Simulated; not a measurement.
Run report: C$_{3}$H$_{2}$N$_{2}$, single-point calculation

C$_{3}$H$_{2}$N$_{2}$ (malononitrile), computed with RPA (PBE)/aug-pcseg-0, RKS.

The geometry comes from this level: PBE0-D4/def2-TZVP.

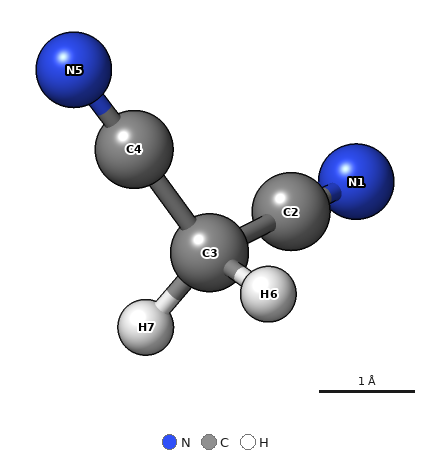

Figure 1. The structure as given in the input (ball-and-stick view, seen at a tilt; atoms are numbered from 1 in the order of the input).

## The input
```yaml
crystal:
  periodic: [false, false, false]
  atoms:
    - {symbol: N, position_ang: [-0.585650, -2.221530, 0.657900]}
    - {symbol: C, position_ang: [-0.391150, -1.105540, 0.475580]}
    - {symbol: C, position_ang: [-0.162590, 0.319800, 0.272420]}
    - {symbol: C, position_ang: [0.648110, 0.600020, -0.906290]}
    - {symbol: N, position_ang: [1.284310, 0.847250, -1.828590]}
    - {symbol: H, position_ang: [0.334090, 0.732850, 1.155760]}
    - {symbol: H, position_ang: [-1.127130, 0.827150, 0.173200]}
basis:
  gaussian: {orbitals: aug-pcseg-0.json}
hamiltonian: {xc: pbe}
correlation: {method: rpa, frozen_orbitals: {C: 1, H: 0, "N": 1}}
```

Launch command:
```bash
dft run input.yaml --threads 1 --pin off --max-ram 3480MiB --events-out events.jsonl --progress --plain --runs-dir runs
```

## Log
```
Functional definition: PBE
  name "PBE"
  parameter kappa = 0.804
  parameter beta = 0.06672455060314922
  exchange = pbe_x(kappa = kappa, mu = beta*pi^2/3)
  correlation = pbe_c(beta = beta)
883 factors; integrals over basis functions are off by at most 3.4e-4 eV
mean field evaluation 1: about -6090.3446 eV, gradient 6.4e1 eV
mean field evaluation 2: about -6090.3252 eV, gradient 6.4e1 eV
mean field evaluation 4: about -6092.1370 eV, gradient 5.7e1 eV
mean field evaluation 8: about -6099.2212 eV, gradient 3.1e-1 eV
mean field evaluation 16: about -6099.2205 eV, gradient 2.6e-5 eV
mean field -6099.22045219 eV, -224.1422174181 hartree, gradient 7.2e-6 eV, S^2 0.000000; 0 other end points of the search recorded, 0 dependent functions left out
5 core orbitals not correlated: weight in the atoms' cores, before any rotation towards them, 1.000 or more for the frozen orbitals, at most 0.000 for the correlated occupied ones
reference -6067.41499281 eV, -222.9733883443 hartree; 12, 12 occupied and 54, 54 virtual orbitals, 883 factors
Total energy: -6087.76111287 eV, -223.7210944652 hartree
```

## Results in brief

```json
{"quantity": "outcome", "value": "converged"}
{"quantity": "total energy", "value": "−223.721094 hartree"}
{"quantity": "SCF energy", "value": "−224.142220 hartree"}
{"quantity": "correlation energy", "value": "−0.747706 hartree"}
{"quantity": "basis functions", "value": "71"}
{"quantity": "SCF solution under orbital rotations", "value": "stable"}
{"quantity": "hardware", "value": "1 thread of Arm Neoverse V2, 24 GiB of memory available, shared host"}
{"quantity": "wall time", "value": "2.3 s"}
{"quantity": "peak memory", "value": "0.12 GiB"}
```
